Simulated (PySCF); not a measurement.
Geometry relaxation, with input and output: CH₃Cl₂OSi

CH₃Cl₂OSi, multiplicity 2, SMILES [SiH3]O[C](Cl)Cl, computed with PBE0-D3(BJ)/def2-SVP geometry optimisation, gas phase (PySCF 2.14.0).

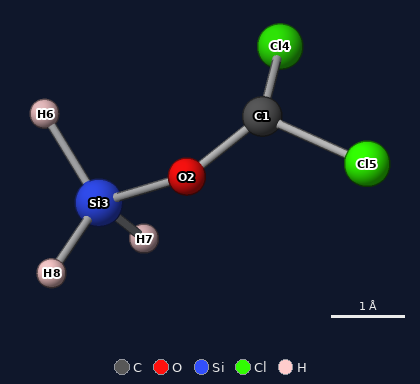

The starting structure (ball-and-stick view, seen at a tilt; atoms are numbered from 1 in the order of the input).

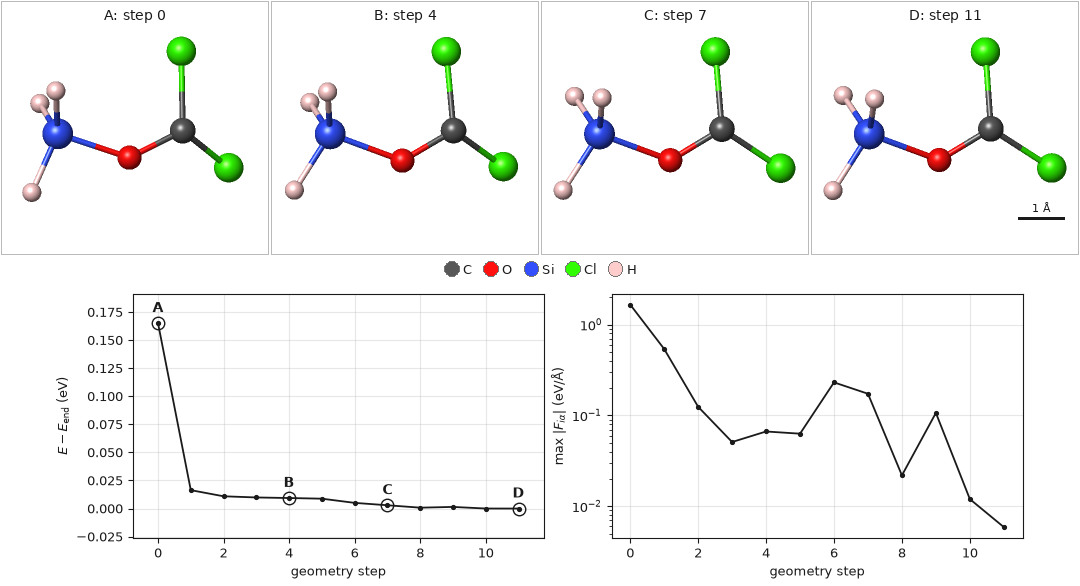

Frames of the relaxation (ball-and-stick view, seen at a tilt) above the curves, on which the letters mark them (steps are counted from 0).

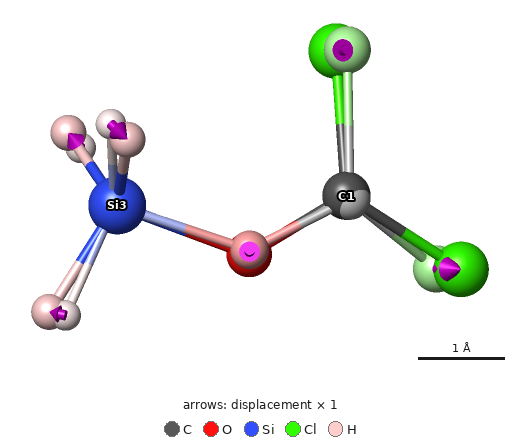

Start (faint) and end (solid) with the displacements as pink arrows, at true length (ball-and-stick view, seen at a tilt). The two geometries are laid on each other by the best rigid fit. The atom that moves furthest after the best rigid fit is Cl5 (0.48 Å). By element the largest moves are Cl 0.48 Å, H 0.30 Å, O 0.29 Å, C 0.07 Å, Si 0.03 Å. Among the contacts that change: Si3–H8 1.425 → 1.484 Å, O2–Si3 1.668 → 1.704 Å, Si3–H7 1.457 → 1.487 Å, Si3–H6 1.465 → 1.488 Å. Among the angles that change: C1–O2–Si3 135.2° → 126.9°, O2–Si3–H8 96.5° → 103.6°, H7–Si3–H8 116.3° → 111.1°. After 11 geometry steps the energy has fallen by 0.165 eV. Largest force component: 1.7 eV/Å at the start, 0.0059 eV/Å at the end. (Atoms are counted from 1 in the order of the input.)

The input and output of the run follow.

**Input file**
```
{"job": {"xc": "PBE0", "basis": "def2-SVP", "d3": "d3bj", "grid": 2, "kind": "geom", "shake": 0.01}, "charge": 0, "multiplicity": 2}
C      1.452605    -0.351019     0.323687
O      0.208871    -0.719978     0.028497
Si    -1.262071     0.058774    -0.079515
Cl     1.705045     1.350750     0.673864
Cl     2.670389    -1.031825    -0.667684
H     -1.558530     0.656021     1.225174
H     -1.144216     1.098291    -1.094209
H     -2.026015    -1.089567    -0.437715
```

The first line tells a small driver script what to run in PySCF; the rest is the geometry in Å.

Launched with:
```bash
OMP_NUM_THREADS=1 python <driver script> task.json out
```

**Output**
```
step   0  E = -1323.97211266  max force = 0.032299
step   1  E = -1323.97757903  max force = 0.010488
step   2  E = -1323.97778012  max force = 0.002422
step   3  E = -1323.97781864  max force = 0.000992
step   4  E = -1323.97783702  max force = 0.001295
step   5  E = -1323.97785851  max force = 0.001226
step   6  E = -1323.97799593  max force = 0.004498
step   7  E = -1323.97807379  max force = 0.003372
step   8  E = -1323.97815266  max force = 0.000426
step   9  E = -1323.97812847  max force = 0.002075
step  10  E = -1323.97818100  max force = 0.000233
step  11  E = -1323.97818196  max force = 0.000115
optimisation converged
```

**Trajectory as extended XYZ (Å, eV, eV/Å), 12 frames, from step=0 to step=11**
```
8
Properties=species:S:1:pos:R:3:forces:R:3 step=0 energy=-36027.11624
C     1.4526   -0.3510    0.3237   -0.7877   0.1796   0.1475
O     0.2089   -0.7200    0.0285    1.6609  -0.3412   0.1813
Si   -1.2621    0.0588   -0.0795    0.6597   0.5341   0.3828
Cl    1.7050    1.3507    0.6739   -0.1501   0.0467   0.0510
Cl    2.6704   -1.0318   -0.6677    0.3179  -0.3218  -0.3016
H    -1.5585    0.6560    1.2252   -0.3532   0.1603   0.3785
H    -1.1442    1.0983   -1.0942   -0.1986   0.4359  -0.5075
H    -2.0260   -1.0896   -0.4377   -1.1490  -0.6937  -0.3320
8
Properties=species:S:1:pos:R:3:forces:R:3 step=1 energy=-36027.26499
C     1.6628   -0.2630    0.4430    0.3777  -0.0617  -0.0148
O     0.4687   -0.7160    0.1429   -0.5393  -0.0332  -0.0989
Si   -1.0376    0.0908    0.0453    0.1729   0.0097   0.0395
Cl    1.7915    1.4587    0.7498    0.0096   0.0590  -0.0164
Cl    2.9437   -0.9274   -0.5388   -0.0779   0.0974   0.0974
H    -1.3932    0.6642    1.3722    0.0443   0.0324  -0.0339
H    -0.9776    1.1312   -1.0178    0.0217   0.0256   0.0499
H    -1.9976   -0.9695   -0.3278   -0.0090  -0.1292  -0.0228
8
Properties=species:S:1:pos:R:3:forces:R:3 step=2 energy=-36027.27046
C     1.6569   -0.2674    0.4427    0.1246  -0.0230  -0.0475
O     0.4582   -0.7209    0.1371   -0.1163  -0.0357  -0.0507
Si   -1.0381    0.0926    0.0456    0.0548  -0.0405   0.0127
Cl    1.7803    1.4595    0.7332    0.0026   0.0430   0.0131
Cl    2.9453   -0.9242   -0.5264   -0.0669   0.0239   0.0618
H    -1.3804    0.6654    1.3744   -0.0009   0.0271  -0.0066
H    -0.9697    1.1433   -1.0055   -0.0069   0.0174   0.0164
H    -1.9917   -0.9791   -0.3322    0.0091  -0.0122   0.0008
8
Properties=species:S:1:pos:R:3:forces:R:3 step=3 energy=-36027.27150
C     1.6546   -0.2660    0.4353    0.0336  -0.0068   0.0307
O     0.4550   -0.7221    0.1260    0.0452   0.0037  -0.0503
Si   -1.0384    0.0921    0.0453   -0.0055  -0.0240   0.0116
Cl    1.7793    1.4631    0.7260   -0.0128  -0.0179  -0.0177
Cl    2.9505   -0.9312   -0.5101   -0.0510   0.0133   0.0205
H    -1.3751    0.6641    1.3761   -0.0064   0.0092   0.0016
H    -0.9766    1.1527   -0.9960   -0.0069   0.0053  -0.0018
H    -1.9886   -0.9835   -0.3339    0.0039   0.0172   0.0052
8
Properties=species:S:1:pos:R:3:forces:R:3 step=4 energy=-36027.27200
C     1.6539   -0.2664    0.4369   -0.0488   0.0258   0.0142
O     0.4561   -0.7236    0.1181    0.0666  -0.0054  -0.0255
Si   -1.0363    0.0911    0.0461   -0.0367   0.0087   0.0175
Cl    1.7728    1.4667    0.7072    0.0022  -0.0030   0.0047
Cl    2.9513   -0.9372   -0.4952    0.0250  -0.0256  -0.0083
H    -1.3726    0.6576    1.3798   -0.0032  -0.0065   0.0040
H    -0.9788    1.1631   -0.9842   -0.0029  -0.0096  -0.0109
H    -1.9857   -0.9823   -0.3398   -0.0022   0.0155   0.0042
8
Properties=species:S:1:pos:R:3:forces:R:3 step=5 energy=-36027.27259
C     1.6536   -0.2638    0.4341   -0.0630   0.0250   0.0344
O     0.4578   -0.7209    0.1065    0.0485   0.0035  -0.0307
Si   -1.0371    0.0910    0.0463   -0.0271   0.0211   0.0206
Cl    1.7736    1.4711    0.6931    0.0058  -0.0040  -0.0011
Cl    2.9579   -0.9474   -0.4764    0.0360  -0.0251  -0.0177
H    -1.3710    0.6478    1.3850    0.0029  -0.0105   0.0032
H    -0.9876    1.1713   -0.9757    0.0013  -0.0134  -0.0105
H    -1.9865   -0.9800   -0.3441   -0.0044   0.0033   0.0018
8
Properties=species:S:1:pos:R:3:forces:R:3 step=6 energy=-36027.27633
C     1.6436   -0.2250    0.4060   -0.2313   0.0342   0.1364
O     0.4767   -0.6660   -0.0398   -0.0617   0.0790  -0.0298
Si   -1.0493    0.0912    0.0447    0.0426   0.0853   0.0419
Cl    1.8195    1.5207    0.5216    0.0224  -0.0240  -0.0360
Cl    3.0005   -1.0664   -0.2344    0.1593  -0.0392  -0.0754
H    -1.3444    0.5145    1.4424    0.0543  -0.0288  -0.0070
H    -1.0991    1.2634   -0.8710    0.0391  -0.0286  -0.0068
H    -1.9868   -0.9633   -0.4008   -0.0248  -0.0779  -0.0232
8
Properties=species:S:1:pos:R:3:forces:R:3 step=7 energy=-36027.27845
C     1.6366   -0.2178    0.4024   -0.1734   0.0217   0.1130
O     0.4783   -0.6535   -0.0682   -0.0640   0.0392  -0.0351
Si   -1.0519    0.0910    0.0434    0.0383   0.0739   0.0360
Cl    1.8256    1.5274    0.4943    0.0301  -0.0060  -0.0275
Cl    3.0040   -1.0804   -0.1918    0.1128  -0.0217  -0.0546
H    -1.3279    0.4889    1.4522    0.0427  -0.0197  -0.0090
H    -1.1145    1.2752   -0.8554    0.0282  -0.0213  -0.0030
H    -1.9896   -0.9617   -0.4081   -0.0147  -0.0660  -0.0200
8
Properties=species:S:1:pos:R:3:forces:R:3 step=8 energy=-36027.28059
C     1.6114   -0.1923    0.3938   -0.0072  -0.0047   0.0000
O     0.4822   -0.6046   -0.1594    0.0030  -0.0219   0.0035
Si   -1.0603    0.0909    0.0372   -0.0119   0.0108   0.0042
Cl    1.8679    1.5471    0.4195   -0.0041   0.0046   0.0016
Cl    2.9939   -1.1235   -0.0598    0.0169   0.0007  -0.0045
H    -1.2739    0.4109    1.4753    0.0029   0.0049  -0.0036
H    -1.1736    1.3095   -0.8065    0.0003   0.0057   0.0006
H    -1.9868   -0.9689   -0.4314    0.0002  -0.0002  -0.0018
8
Properties=species:S:1:pos:R:3:forces:R:3 step=9 energy=-36027.27994
C     1.6166   -0.2242    0.4091    0.1067  -0.0316  -0.0254
O     0.4689   -0.6579   -0.0819    0.0560  -0.0522  -0.0389
Si   -1.0535    0.0940    0.0411   -0.0352  -0.0213  -0.0033
Cl    1.8039    1.5215    0.5061   -0.0014   0.0424   0.0162
Cl    3.0103   -1.0589   -0.1976   -0.0840   0.0094   0.0285
H    -1.2843    0.4924    1.4554   -0.0323   0.0159   0.0071
H    -1.1023    1.2682   -0.8691   -0.0265   0.0045   0.0023
H    -1.9990   -0.9660   -0.3943    0.0168   0.0328   0.0135
8
Properties=species:S:1:pos:R:3:forces:R:3 step=10 energy=-36027.28137
C     1.6191   -0.2120    0.4016   -0.0071  -0.0077   0.0079
O     0.4765   -0.6373   -0.1123    0.0074  -0.0024  -0.0120
Si   -1.0557    0.0928    0.0400   -0.0053   0.0067   0.0063
Cl    1.8318    1.5326    0.4725    0.0018   0.0070  -0.0007
Cl    3.0053   -1.0893   -0.1436   -0.0001   0.0001  -0.0009
H    -1.2886    0.4625    1.4628    0.0019   0.0006  -0.0006
H    -1.1356    1.2864   -0.8430    0.0005  -0.0018  -0.0003
H    -1.9921   -0.9665   -0.4095    0.0010  -0.0025   0.0004
8
Properties=species:S:1:pos:R:3:forces:R:3 step=11 energy=-36027.28139
C     1.6155   -0.2074    0.3989   -0.0008  -0.0034   0.0007
O     0.4780   -0.6280   -0.1304    0.0059  -0.0059  -0.0031
Si   -1.0569    0.0927    0.0389   -0.0057   0.0038   0.0026
Cl    1.8403    1.5362    0.4594   -0.0002   0.0026   0.0006
Cl    3.0031   -1.0991   -0.1182    0.0003   0.0010  -0.0004
H    -1.2797    0.4489    1.4668    0.0006   0.0009  -0.0004
H    -1.1485    1.2933   -0.8332    0.0000   0.0003  -0.0005
H    -1.9912   -0.9674   -0.4133   -0.0001   0.0007   0.0005
```

**Key numbers**

- outcome: converged
- total energy: −1323.978182 hartree
- ⟨S²⟩: 0.753
- dipole moment: 1.98 D
- point group: C1
- hardware: 1 CPU thread, shared host
- wall time: 89 s
- peak memory: 0.48 GiB

Hardware used: one thread of Arm Neoverse V2. The machine was shared with other jobs.
